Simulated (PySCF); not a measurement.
# Excited-state calculation, with input and output: C₆H₅O₂S (charge +1)

System: C₆H₅O₂S, charge +1.
Method: TDDFT OPBE/6-311G**, vertical, gas phase, core orbitals frozen in the response (PySCF 2.14.0).

The geometry comes from this level: GFN2-xTB. It belongs to a series of runs on one base structure; here: OPBE/6-311G**; 25 states; guess atom.

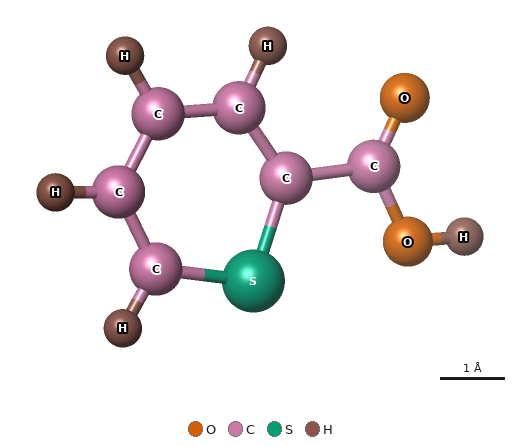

Figure 1. The structure (ball-and-stick view, seen at a tilt). Bond lengths as drawn: C–C 1.38 to 1.51 Å, C–H 1.08 Å, C–O 1.19 to 1.32 Å, C–S 1.69 to 1.70 Å and H–O 0.97 Å.

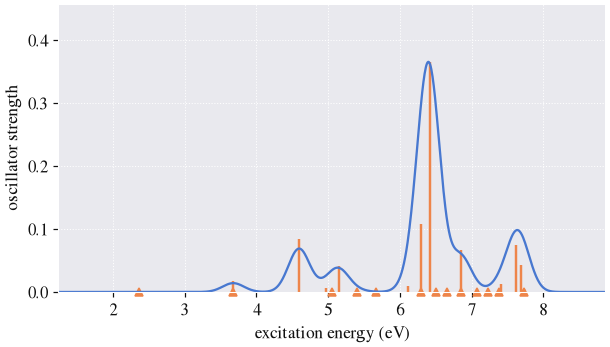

Figure 2. Computed excitations as sticks (degenerate states added up, dark ones marked on the axis), with a Gaussian envelope of 0.35 eV full width at half maximum, scaled to the tallest. Of the 25 states the lowest lies at 2.37 eV (f = 0.000); the strongest line is at 6.42 eV, or 193 nm (f = 0.366).

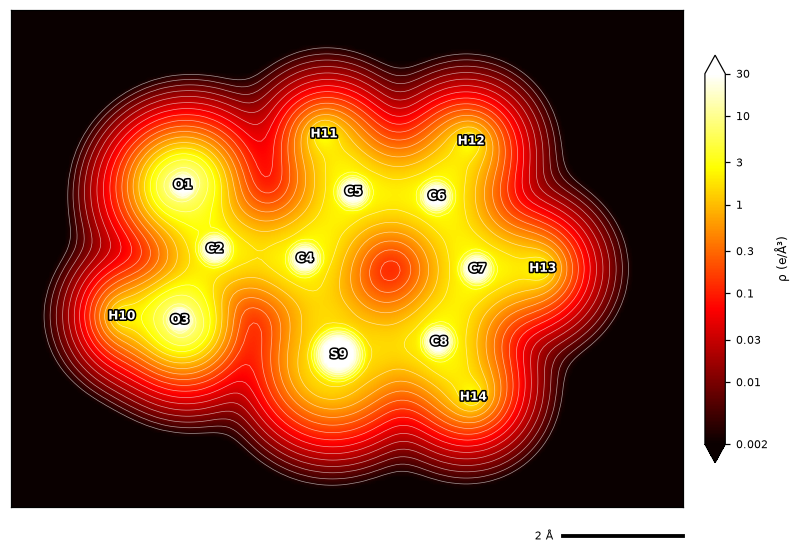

Figure 3. Electron density on the molecular plane. The section cuts through O, C, S and H sites. C–O (1.19 Å): ρ is about 3.4 e/Å³ halfway. C–S (1.69 Å): ρ at the midpoint is about 1.5 e/Å³. O–H (0.97 Å): ρ at the midpoint is about 3.8 e/Å³, with its minimum of 2.4 e/Å³ about 0.8 Å from O. C–O (1.32 Å): ρ is about 2.5 e/Å³ halfway.

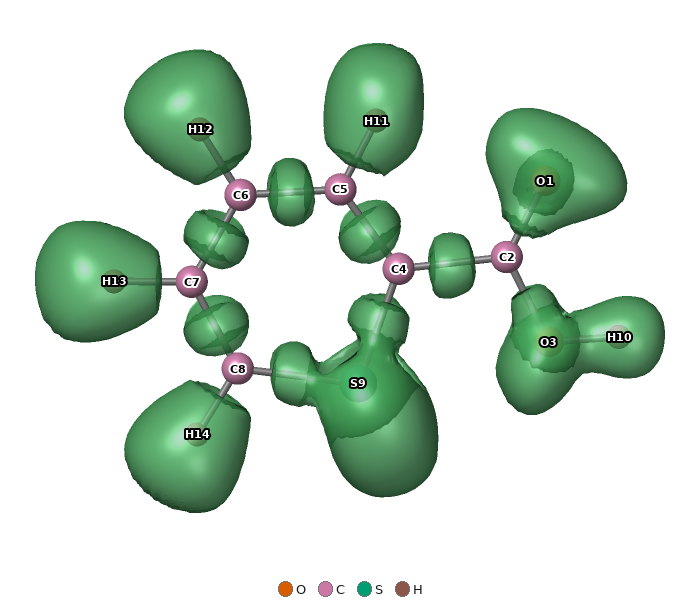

Figure 4. Isosurface of the ELF at 0.75 (green), seen face on. Only the valence region is drawn (cores and ρ < 0.01 e/Å³ removed). Along the contacts the grid gives the following. C–O (1.19 Å): the ELF peaks at about 0.85 between the atoms (a double or triple bond).

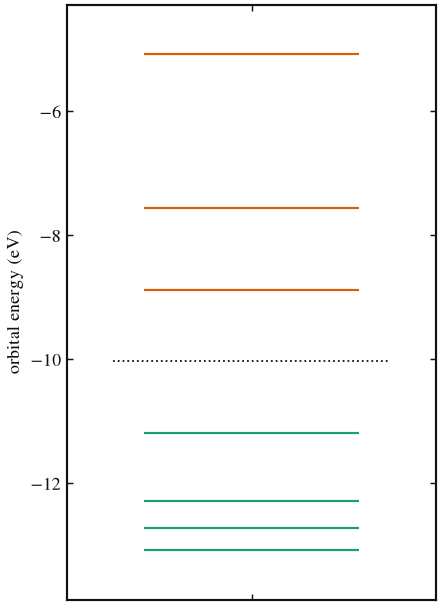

Figure 5. Orbital energies near the frontier; the dotted line parts filled from empty levels, and levels within 0.02 eV of each other stand side by side. Highest filled −11.19 eV, lowest empty −8.88 eV, 2.31 eV apart.

The input and output of the run follow.

### Input
```
{"job": {"kind": "uv", "xc": "OPBE", "basis": "6-311G**", "nstates": 25, "ntriplets": 5, "tda": false, "scf": {"guess": "atom"}}, "charge": 1, "multiplicity": 1}
O      2.870958     0.745135     0.344655
C      2.209470    -0.131514    -0.118405
O      2.645971    -1.258115    -0.659688
C      0.698718    -0.085055    -0.158660
C      0.029631     1.003234     0.358051
C     -1.356961     1.113366     0.356076
C     -2.180467     0.123591    -0.174016
C     -1.692693    -1.033942    -0.734663
S     -0.055010    -1.434286    -0.866215
H      3.616990    -1.323762    -0.651418
H      0.640284     1.793708     0.779279
H     -1.809018     1.998248     0.780423
H     -3.252206     0.267022    -0.146590
H     -2.366345    -1.778103    -1.135974
```

The first line tells a small driver script what to run in PySCF; the rest is the geometry in Å.

Run as:
```bash
OMP_NUM_THREADS=1 python <driver script> task.json out
```

### Log
```
final grid: 128272 points
cycle   1  E = -779.4247128960  dE =  2.984e+00  |g| = 1.455e+00  |ddm| = 3.824e+00
cycle   2  E = -775.4819434474  dE =  3.943e+00  |g| = 3.667e+00  |ddm| = 8.519e+00
cycle   3  E = -779.5419933808  dE = -4.060e+00  |g| = 1.272e+00  |ddm| = 8.340e+00
cycle   4  E = -779.9024824736  dE = -3.605e-01  |g| = 3.938e-01  |ddm| = 1.291e+00
cycle   5  E = -779.9165920977  dE = -1.411e-02  |g| = 2.648e-01  |ddm| = 5.434e-01
cycle   6  E = -779.9306712069  dE = -1.408e-02  |g| = 1.128e-01  |ddm| = 2.878e-01
cycle   7  E = -779.9342772660  dE = -3.606e-03  |g| = 3.331e-02  |ddm| = 1.282e-01
cycle   8  E = -779.9344809984  dE = -2.037e-04  |g| = 1.564e-02  |ddm| = 3.759e-02
cycle   9  E = -779.9345405554  dE = -5.956e-05  |g| = 6.577e-03  |ddm| = 1.728e-02
cycle  10  E = -779.9345519866  dE = -1.143e-05  |g| = 1.785e-03  |ddm| = 7.809e-03
cycle  11  E = -779.9345525605  dE = -5.739e-07  |g| = 1.050e-03  |ddm| = 2.661e-03
cycle  12  E = -779.9345528604  dE = -2.999e-07  |g| = 2.609e-04  |ddm| = 1.082e-03
cycle  13  E = -779.9345528788  dE = -1.846e-08  |g| = 3.141e-05  |ddm| = 2.503e-04
cycle  14  E = -779.9345528788  dE = -2.660e-11  |g| = 2.770e-05  |ddm| = 4.208e-05
converged SCF energy = -779.9345528788

Static polarisability (au): isotropic 80.407, principal 35.361 92.350 113.510

Singlet excitations
state   eV       nm        f      main configurations
  1   2.3650    524.2   0.00004   H->L 1.00
  2   3.6685    338.0   0.00004   H->L+1 1.00
  3   3.6763    337.3   0.01727   H-1->L 0.87, H-2->L 0.10
  4   4.5943    269.9   0.08452   H-2->L 0.76, H-1->L 0.09
  5   4.9693    249.5   0.00602   H-1->L+1 0.87
  6   5.0506    245.5   0.00195   H-4->L 0.95
  7   5.1453    241.0   0.04206   H-3->L 0.69, H-2->L+1 0.21
  8   5.3997    229.6   0.00287   H-5->L 0.95
  9   5.6641    218.9   0.00001   H-6->L 0.99
 10   6.1180    202.7   0.00923   H->L+2 0.95
 11   6.2889    197.1   0.00059   H-4->L+1 0.99
 12   6.2965    196.9   0.10868   H-3->L+1 0.50, H-7->L 0.27, H-2->L+1 0.10
 13   6.4221    193.1   0.36557   H-2->L+1 0.44, H-3->L+1 0.20, H-3->L 0.16
 14   6.5078    190.5   0.00004   H->L+3 1.00
 15   6.6523    186.4   0.00001   H-5->L+1 0.99
 16   6.8474    181.1   0.06730   H-7->L 0.58, H-2->L+1 0.13, H-3->L+1 0.11
 17   6.8529    180.9   0.00208   H-8->L 0.92
 18   7.0732    175.3   0.00082   H-6->L+1 0.94
 19   7.2270    171.6   0.00026   H-1->L+2 0.99
 20   7.3854    167.9   0.00046   H-9->L 0.50, H-10->L 0.49
 21   7.4058    167.4   0.01275   H->L+4 0.77, H->L+5 0.19
 22   7.6148    162.8   0.07525   H->L+5 0.54, H-10->L 0.11, H-9->L 0.11
 23   7.6946    161.1   0.04248   H-10->L 0.22, H-9->L 0.22, H->L+5 0.18
 24   7.7355    160.3   0.00398   H-7->L+1 0.46, H-2->L+3 0.16, H-1->L+3 0.10
 25   7.7387    160.2   0.00014   H-2->L+2 0.98

Triplet excitations (Tamm-Dancoff, eV): 2.2114 3.1764 3.4705 3.5717 3.6761
```

### Key numbers

| quantity | value |
| --- | --- |
| outcome | converged |
| total energy | −779.934553 hartree |
| HOMO | −11.19 eV |
| LUMO | −8.88 eV |
| mean polarisability | 80.41 a.u. |
| lowest singlet excitation | 2.37 eV |
| hardware | 1 CPU thread, shared host |
| wall time | 59 s |
| peak memory | 0.72 GiB |

### Notes

Settings chosen away from the usual ones: OPBE/6-311G**; 25 states; guess atom.

Hardware: one thread of Arm Neoverse V1. The machine was shared with other jobs.
